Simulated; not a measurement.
# 1T-SrI2 monolayer in a perpendicular field, part 2 of 2

Wanted: the out-of-plane response of the 1T-SrI2 monolayer. A positive field points along +c.

Plane-wave DFT, PBE-D3(BJ), built-in PAW.

So far. Step 2 (Relaxation): The lattice constant a goes from 4.522 to 4.719 Å.

## Step 3: Atoms held, field 0

A sawtooth potential applies the field, turning back in the middle of the vacuum. With the dipole correction the typed value is the field outside the slab. The induced dipole is small, so the SCF threshold is tight.

The cell differs from the one that the last finished run ended in (c 38.812 → 21.657 Å).

Input file input.yaml:

```yaml
crystal:
  lattice:
    - [4.7193385033, 0.0, 0.0]
    - [-2.3596692517, 4.0870670329, 0.0]
    - [0.0, 0.0, 21.6569413103]
  atoms:
    - { symbol: I, position: [0.6666666667, 0.3333333333, 0.4155711497] }
    - { symbol: Sr, position: [0.0, 0.0, 0.5] }
    - { symbol: I, position: [0.3333333333, 0.6666666667, 0.5844288503] }
kpoints:
  mp_grid: { grid: [12, 12, 1] }
  band_path:
    path: [[0, 0, 0], [0.5, 0, 0], [0.33333333, 0.33333333, 0], [0, 0, 0]]
    npoints: 16
hamiltonian:
  xc: pbe
  dispersion: d3bj
scf:
  occupations: { method: fermi_dirac, width: 0.02585 }
  convergence: { dr2_threshold: 1.0e-10 }
efield:
  axis: 3
  dipole_correction: true
  ramp_position: 0.97
  ramp_width: 0.06
  amplitude: 0
output:
  dos: { projected: true, e_range: [-6, 5] }
  write_potential: true
  write_density: true
  volumetric_format: npy
  elf: true
```

Started as:

```console
$ dft run input.yaml --threads 2 --pin off --max-ram 3072MiB --backend cpu --events-out ev --progress --plain --runs-dir out
```

Numbers of over 12 decimals in the logs are rounded to 6 here.

The log of the run:

```text
[...]
Crystal: 3 atoms, lattice volume = 417.725 Å³
Basis set: ecut = 420 eV, 8107 PW (Γ)
Bands: 27, of which v1, the nominal top of the filled ones, is band 22 counted from 1 (21 counted from 0)
Symmetry: 6 space group operations
k-points: 19 of 144 (time reversal used)
[...]
SCF iter   1: F=—  HF=-18575.759290 eV  |F-HF|=—  |Δ(HF+E_count)|=         —  Δρ=4.15e-4  dr2=1.39e-3  ethr=1.77e-3  p=0.000 e·Å  D=1.88e-14 V/Å  ΔV_dip=-0.00 eV  dr2_dipole=1.72e-9  V_vac-E_F(+/−)=4.73/4.73 eV  ⟨swp⟩=15.4  Hψ=3936  notcnv=0
efield: sawtooth ramp at fractional position 0.9700 (set: `efield.ramp_position`, or a place that a band, a saddle search or an elastic batch's reference lends), width 0.0600; the density the first Hamiltonian is built on has a dipole p = 0.000 e·Å; the dipole correction subtracts the counter field D = 1.88e-14 V/Å, which shifts the + side's vacuum level by -0.00 eV against the − side's; the planar-averaged density in the ramp window peaks in size at 5.5e-6 e/Å³
[...]
SCF iter   2: F=—  HF=-18575.763599 eV  |F-HF|=—  |Δ(HF+E_count)|=   4.31e-3  Δρ=3.10e-4  dr2=1.67e-3  ethr=3.16e-6  p=-0.000 e·Å  D=-1.22e-5 V/Å  ΔV_dip=0.00 eV  dr2_dipole=2.54e-9  V_vac-E_F(+/−)=4.76/4.76 eV  ⟨swp⟩=3.3  Hψ=1378  notcnv=0  defer=19
[...]
SCF iter  10: F=-18575.763787 eV  HF=-18575.763787 eV  |F-HF|=4.00e-11  |Δ(HF+E_count)|=  3.93e-10  Δρ=3.59e-8  dr2=7.85e-12  ethr=1.00e-12  p=-0.000 e·Å  D=-6.49e-8 V/Å  ΔV_dip=0.00 eV  dr2_dipole=9.21e-14  V_vac-E_F(+/−)=4.75/4.75 eV  ⟨swp⟩=10.5  Hψ=2235  notcnv=0
SCF 1 converged in 10 iterations: F = -18575.763787 eV  dr2 = 7.85e-12
[...]
NSCF: frozen V_eff on 49 k-points
efield: sawtooth ramp at fractional position 0.9700 (kept from the solve that this one continues, or follows in the run), width 0.0600; the density the first Hamiltonian is built on has a dipole p = -0.000 e·Å; the dipole correction subtracts the counter field D = -6.49e-8 V/Å, which shifts the + side's vacuum level by +0.00 eV against the − side's; the planar-averaged density in the ramp window peaks in size at 5.6e-6 e/Å³
[...]
SCF converged after 10 iterations
Free energy (F): -18575.763787 eV
[...]
Internal energy: -18575.763787 eV  (E = F + TS)
E sigma→0 (E₀):  -18575.763787 eV
Fermi energy:    -1.412937 eV
Dipole field:    D = 0.000000 V/Å  (p = 0.000001 e·Å, saw-weighted, corrected)
Work function:   Φ+ = 4.7454 eV   Φ− = 4.7454 eV
Levels:          The Fermi level and band energies are counted from a zero that moves with the ramp; work functions are not
[...]
--- Band table (eV; the first three rows and the last of 19) ---
  k-point 0: bands = [... 18 lower, -4.1431, -3.7440, -3.5164, -3.5164, 1.0938, 1.6385, 1.6385, 1.8921, ... 1 higher]
  k-point 1: bands = [... 18 lower, -4.1417, -3.6843, -3.6484, -3.5504, 1.2628, 1.5514, 1.7220, 1.9065, ... 1 higher]
  k-point 2: bands = [... 18 lower, -4.1383, -3.9551, -3.6396, -3.6287, 1.2517, 1.8218, 1.9514, 1.9894, ... 1 higher]
  k-point 18: bands = [... 18 lower, -4.6998, -4.1922, -4.0755, -4.0755, 1.9519, 2.0445, 2.0445, 3.3791, ... 1 higher]
```

The job ended after 20 s (2 threads of Arm Neoverse V2, shared host; peak memory 0.68 GiB; 39 s of CPU time).

Numbers from this step:

```
dipole along the normal            : 5.02e-7 e·Å
gap along the path                 : 4.208 eV
smallest direct gap along the path : 4.610 eV
ionisation energy, upper face      : 6.849 eV
electron affinity, upper face      : 2.641 eV
gap, the smaller of path and mesh  : 4.208 eV
```

Running mean over a fixed 2.7 Å (it still follows the layers) of the planar mean; the ramp of the sawtooth is left out. Table of electron's electrostatic potential energy less the Fermi level by z:

```csv
z (Å),electron's electrostatic potential energy less the Fermi level (eV)
3,4.75
4,4.75
5,4.74
6,4.70
7,3.99
8,2.01
9,-0.619
10,-4.41
11,-4.87
12,-3.52
13,0.401
14,2.75
15,4.45
16,4.73
17,4.74
18,4.75
```

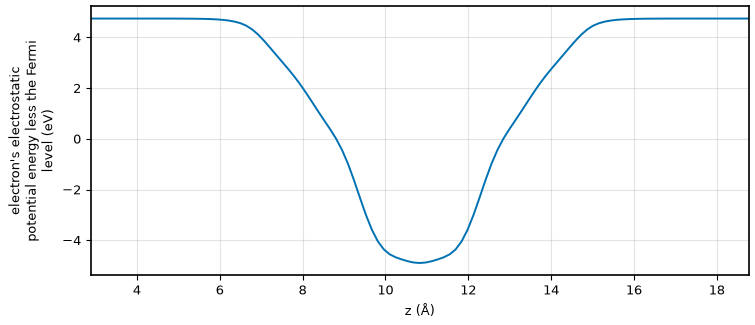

Electron's electrostatic potential energy less the Fermi level, plotted against z.

The density of states has structure finer than the step of the table below, so its rows give means over 0.5 eV, whole bins alone (the curve runs from -6 to 3.26 eV). Peaks (eV: height): -3.60: 10.8, -3.52: 13.4, -3.30: 23.0, -2.86: 18.0, -2.77: 23.3, -2.55: 14.7, -2.22: 12.6.

Table of density of states by energy, zero at the Fermi level of the run, which the smearing sets inside the gap; means over each step:

```csv
energy (eV),density of states (states/eV a cell)
-4.5,0
-4.0,0.560
-3.5,5.57
-3.0,6.51
-2.5,9.37
-2.0,1.18
-1.5,0
-1.0,0
-0.5,0
0.0,0
0.5,0
1.0,0
1.5,0
2.0,0.457
2.5,2.70
3.0,2.34
```

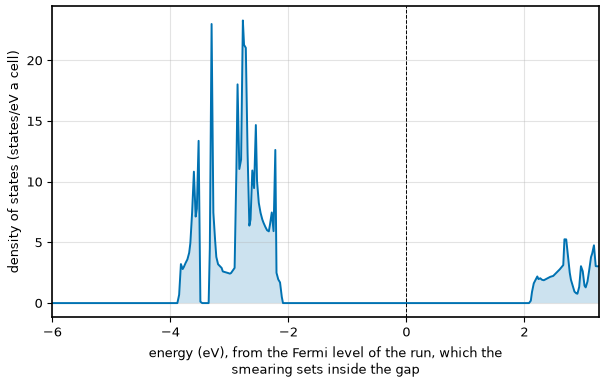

Density of states, plotted against energy.

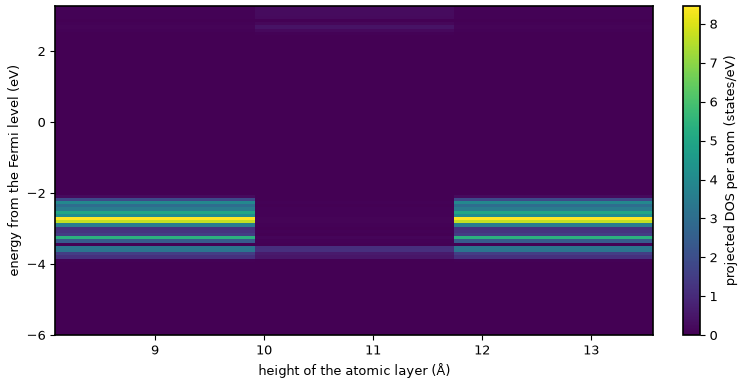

Projected DOS per atom over height of the atomic layer and energy from the Fermi level. Layers: I Sr I from below.

The electronic bands at the labelled points (eV, zero at the Fermi level of the run, which the smearing sets inside the gap):

```csv
point,band 19,band 20,band 21,band 22,band 23,band 24,band 25,band 26
Γ,-2.73,-2.33,-2.10,-2.10,2.51,3.05,3.05,3.31
M,-2.71,-2.69,-2.60,-2.55,2.10,3.94,3.98,4.52
K,-3.29,-2.78,-2.66,-2.66,3.36,3.46,3.46,4.79
Γ,-2.73,-2.33,-2.10,-2.10,2.51,3.05,3.05,3.31
```

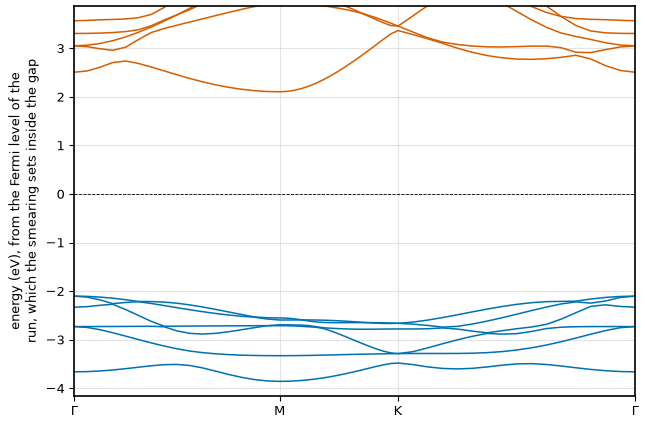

Electronic bands along the path; lines of filled and empty bands in two colours.

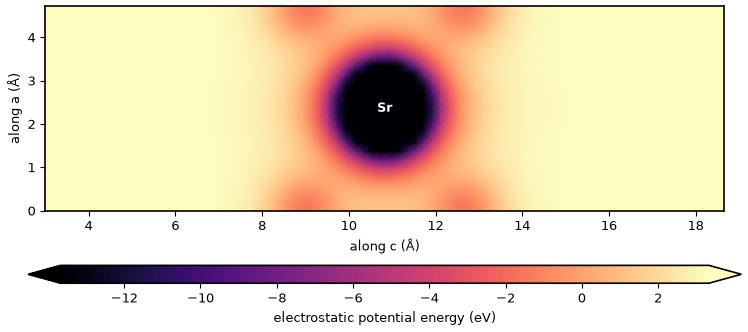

Electrostatic potential energy in the ca plane at fractional y = 0.000, with atoms of Sr within 0.2 Å of it. With pseudopotentials it is smooth inside the atoms' cores, unlike the true potential. The map starts off the cell's origin, so that atoms lie inside it. The far vacuum is left out of the map.

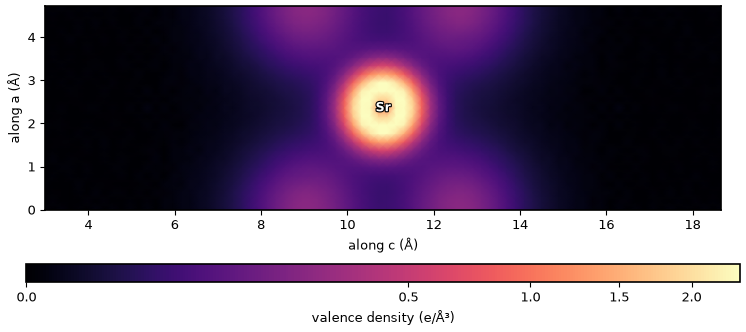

Valence density in the ca plane at fractional y = 0.000, with atoms of Sr within 0.2 Å of it. It is the smooth field of the valence electrons, not physical close to the nuclei. The map starts off the cell's origin, so that atoms lie inside it. The colour scale is stretched toward low values. The far vacuum is left out of the map.

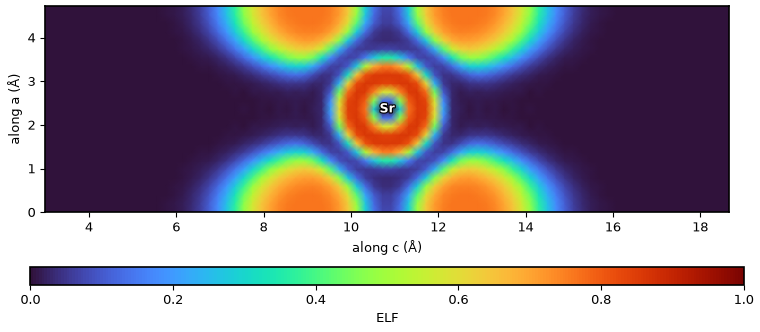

ELF in the ca plane at fractional y = 0.000, with atoms of Sr within 0.2 Å of it. It is the smooth field of the valence electrons, not physical close to the nuclei. The map starts off the cell's origin, so that atoms lie inside it. The far vacuum is left out of the map.

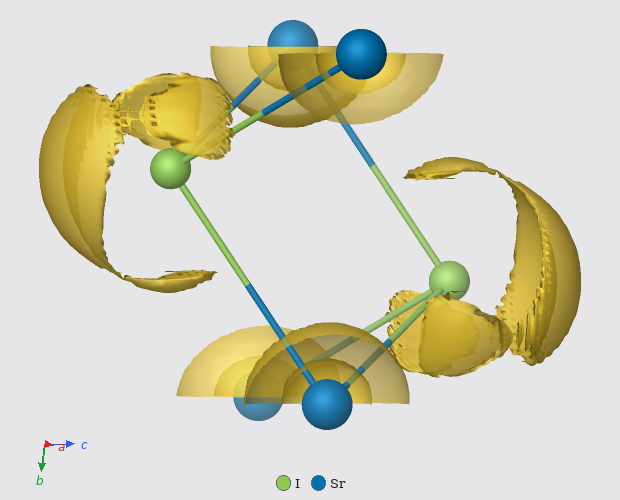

Surface of ELF = 0.79.

The gap is 4.21 eV, with the valence edge 6.85 eV and the conduction edge 2.64 eV under the upper vacuum level. Spin-orbit coupling, left out in this run, matters for the bands of elements this heavy.

## Step 4: Single point, field 0.1 V/Å

input.yaml, as its differences from that of step 3:

```diff
@@ -25,5 +25,4 @@
   ramp_width: 0.06
-  amplitude: 0
+  amplitude: 0.1
 output:
-  dos: { projected: true, e_range: [-6, 5] }
   write_potential: true
@@ -31,2 +30 @@
   volumetric_format: npy
-  elf: true
```

The log of the run:

```text
[...]
Crystal: 3 atoms, lattice volume = 417.725 Å³
Basis set: ecut = 420 eV, 8107 PW (Γ)
Bands: 27, of which v1, the nominal top of the filled ones, is band 22 counted from 1 (21 counted from 0)
Symmetry: 6 space group operations
k-points: 19 of 144 (time reversal used)
[...]
k-point 0: bands = [... 18 lower, -4.1458, -3.7433, -3.5147, -3.5147, 1.0889, 1.6380, 1.6380, 1.8831, ... 1 higher]
  k-point 1: bands = [... 18 lower, -4.1446, -3.6854, -3.6451, -3.5486, 1.2574, 1.5502, 1.7215, 1.8985, ... 1 higher]
  k-point 2: bands = [... 18 lower, -4.1416, -3.9526, -3.6373, -3.6280, 1.2505, 1.8082, 1.9509, 1.9877, ... 1 higher]
  k-point 18: bands = [... 18 lower, -4.6716, -4.1905, -4.1083, -4.0418, 1.9508, 2.0423, 2.0454, 3.3495, ... 1 higher]
[key lines of the parts left out:]
SCF converged after 10 iterations
Free energy (F): -18575.766482 eV
Fermi energy:    -1.412441 eV
Dipole field:    D = 0.023351 V/Å  (p = 0.053907 e·Å, saw-weighted, corrected)
```

The job ended after 19 s (2 threads; peak memory 0.63 GiB).

The dipole is 0.0539 e·Å, and the gap 4.205 eV.

## Step 5: Single point, field -0.1 V/Å

input.yaml, as its differences from that of step 4:

```diff
@@ -25,3 +25,3 @@
   ramp_width: 0.06
-  amplitude: 0.1
+  amplitude: -0.1
 output:
```

The log of the run:

```text
[...]
Crystal: 3 atoms, lattice volume = 417.725 Å³
Basis set: ecut = 420 eV, 8107 PW (Γ)
Bands: 27, of which v1, the nominal top of the filled ones, is band 22 counted from 1 (21 counted from 0)
Symmetry: 6 space group operations
k-points: 19 of 144 (time reversal used)
[...]
k-point 0: bands = [... 18 lower, -4.1458, -3.7433, -3.5147, -3.5147, 1.0889, 1.6380, 1.6380, 1.8831, ... 1 higher]
  k-point 1: bands = [... 18 lower, -4.1446, -3.6854, -3.6451, -3.5486, 1.2574, 1.5502, 1.7215, 1.8985, ... 1 higher]
  k-point 2: bands = [... 18 lower, -4.1416, -3.9526, -3.6373, -3.6280, 1.2505, 1.8082, 1.9509, 1.9877, ... 1 higher]
  k-point 18: bands = [... 18 lower, -4.6716, -4.1905, -4.1083, -4.0418, 1.9508, 2.0423, 2.0454, 3.3495, ... 1 higher]
[key lines of the parts left out:]
SCF converged after 10 iterations
Free energy (F): -18575.766482 eV
Fermi energy:    -1.412441 eV
Dipole field:    D = -0.023351 V/Å  (p = -0.053907 e·Å, saw-weighted, corrected)
```

Run time: 19 s. Hardware: 2 threads; peak memory 0.63 GiB.

The dipole is -0.0539 e·Å, and the gap 4.205 eV.

## Step 6: Response, atoms held

This step: plane-wave DFT, PBE-D3(BJ), built-in PAW; response to a field along the normal, atoms held.

The dipoles give the slope, and the difference of two potentials shows where the field is screened.

Numbers from this step:

| Item | Value |
| --- | --- |
| equivalent conductor thickness p/(ε₀AE) | 5.057 Å |
| distance between the outer atoms | 3.657 Å |

The dipole of the cell by applied field:

```csv
applied field (V/Å),dipole of the cell (e·Å)
-0.1000,-0.0539
0.0000,5.0e-7
0.1000,0.0539
```

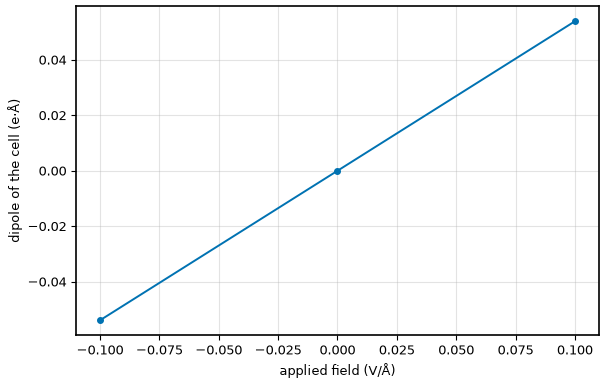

Dipole of the cell, plotted against applied field.

Local field over the applied field, running mean. From the potentials at -0.1 and 0.1 V/Å; running mean over 2.5 Å. The local field over applied field by z:

```csv
z (Å),local field over applied field
5,0.996
6,0.965
7,0.800
8,0.489
9,0.240
10,0.226
11,0.249
12,0.213
13,0.302
14,0.601
15,0.881
16,0.983
17,0.998
```

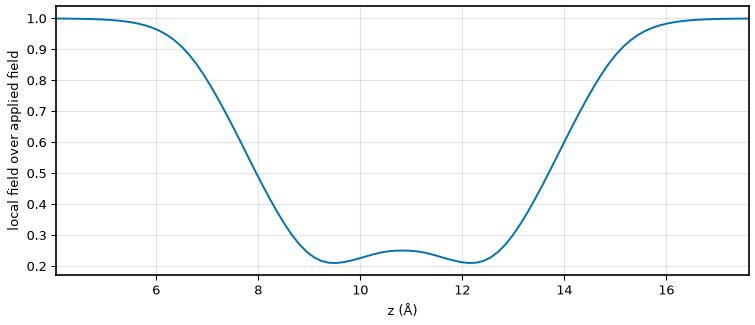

Local field over applied field, plotted against z.

Electrons, planar mean, per unit field. Table of induced electron density by z:

```csv
z (Å),induced electron density (e/Å³ per V/Å)
5,1.6e-5
6,1.6e-4
7,0.00121
8,0.00313
9,5.4e-4
10,-0.00121
11,4.0e-4
12,5.2e-4
13,-0.00132
14,-0.00293
15,-6.4e-4
16,-7.5e-5
17,-6.8e-6
```

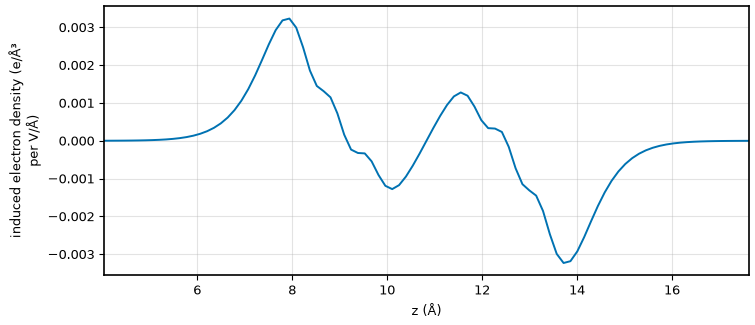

Induced electron density against z.

The smaller of the gaps on the path and on the k-mesh, counted as 0 under 0.03 eV; in a wide-gap layer a fall can come from a state in the tilted vacuum. The gap stays at 4.21 eV for applied field from -0.1 to 0.1 V/Å.

By hand: between -0.1 and 0.1 V/Å the dipole changes by 0.1078 e·Å, a slope of 0.5391 e·Å²/V. A perfect conductor of thickness t has p = ε₀AEt, so t = 180.95 × 0.5391 / 19.288 = 5.06 Å (e/ε₀ = 180.95 V·Å, A in Å²).

The induced dipole is that of a conductor 5.06 Å thick.

## Step 7: Summary of results

| Quantity | Value |
| --- | --- |
| gap without field | 4.21 eV |
| ionisation energy, upper face | 6.85 eV |
| electron affinity, upper face | 2.64 eV |
| equivalent conductor thickness, atoms held | 5.06 Å |

What this shows: The induced dipole equals that of a perfect conductor 5.06 Å thick, while the outer atoms lie 3.66 Å apart; an out-of-plane ε follows only once a thickness t is chosen, by 1 − 1/ε = 5.06 Å / t. The gap stays within 0.01 eV of 4.21 eV over the fields run, up to 0.1 V/Å in size. Semilocal functionals give gaps that are too small, and excitons are not included. Spin-orbit coupling is left out, which matters for the bands of elements this heavy.

[Logs are printed without paths, hosts, clocks, repeated set-up lines and the standing remarks that a program may print on its own settings, such as how far it seeks lower states.]

[Hosts, paths, dates, database ids (printed as entryN), source tags and the programs' standing remarks are cut or masked in the printed files.]

[Maps of the electrostatic potential energy from the program leave out the sawtooth potential of an applied field or a dipole correction, so their vacuum need not be flat; planar profiles and work functions include it.]
